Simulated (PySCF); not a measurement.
# BiH4N2 (Bi(NH2)2+): the cost of one run

Computed with PySCF 2.14.0. Level: PBE0, Bi def2-SVP with ECP60, N def2-SVP, H def2-SVP; scalar-relativistic core potentials, no spin–orbit coupling.

1 further run of the same task is left out (for a known fault of the program).

### 1 Starting geometry

7 atoms, charge 1, spin multiplicity 1.

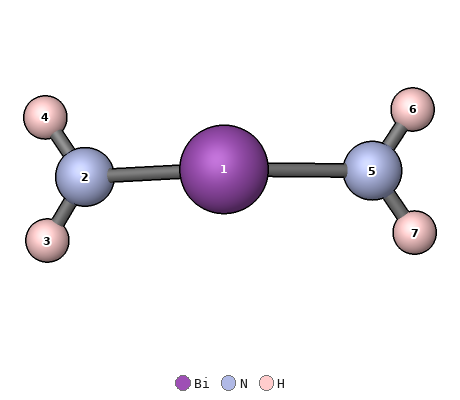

As it starts; bismuth purple, nitrogen light blue, hydrogen pink; atoms are numbered from 1 in the order of the file.

Coordinates:

```xyz
7
charge 1, multiplicity 1
Bi    0.0000    0.0000    0.0000
N     1.9387    0.0000    0.8676
H     2.4772   -0.8300    1.1086
H     2.4772    0.8300    1.1086
N    -1.9387    0.0000    0.8676
H    -2.4772    0.8300    1.1086
H    -2.4772   -0.8300    1.1086
```

Formal oxidation states: Bi +3.

### 2 SCF at the start, singlet

Input file run.py (the lines that set the calculation):

```python
mol = gto.M(atom='''
Bi     0.00000     0.00000     0.00000
N      1.93870     0.00000     0.86760
H      2.47720    -0.83000     1.10860
H      2.47720     0.83000     1.10860
N     -1.93870     0.00000     0.86760
H     -2.47720     0.83000     1.10860
H     -2.47720    -0.83000     1.10860''',
    basis={'Bi': 'def2-SVP', 'N': 'def2-SVP', 'H': 'def2-SVP'},
    ecp={'Bi': 'def2-SVP'},
    charge=1, spin=0)
mf = dft.RKS(mol, xc='PBE0')
mf.grids.atom_grid = (50, 194)
mf = mf.density_fit()  # fitting sets: Bi def2-universal-JKFIT, N def2-universal-JKFIT, H def2-universal-JKFIT
mf.conv_tol = 1e-08; mf.max_cycle = 55
mf.kernel(dm0)  # dm0: free metal ions and neutral atoms
```

The run is started by

```console
> OMP_NUM_THREADS=2 python run.py
```

What time and memory should one allow on 2 threads of Intel Xeon 6975P-C (Granite Rapids), shared host?

About 1.5 s, with a peak of 0.41 GiB.
